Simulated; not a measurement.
# How the atoms sit in SbAs

SbAs (space group P4/nmm, No. 129); a = 4.880 Å and c = 4.159 Å. This is the relaxed structure, by PBEsol.

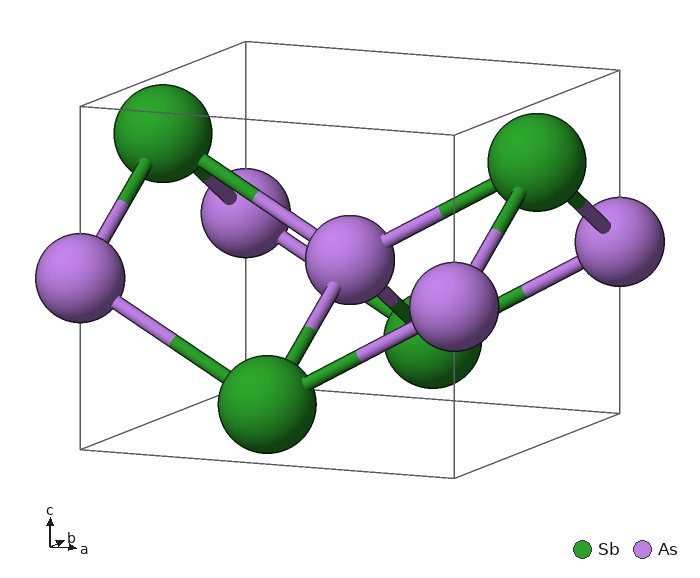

The frame is the conventional cell.

Each Sb has four As neighbours, 2.79 Å away. Around each As lie four Sb, at the corners of a distorted tetrahedron, 2.79 Å away. The bonds drawn link the atoms into layers; none run from one layer to the next.

With 2 formula units in a cell of 99.1 Å³ the density is 6.59 g/cm³. This arrangement was built for the calculation; it isn't taken from a measured crystal.

The run (cell relaxation, PBEsol, SbAs, 4 atoms, k-mesh 10×8×8, cutoff 420 eV) took 73 s on 4 threads of Intel Xeon 6975P-C (Granite Rapids), shared host.
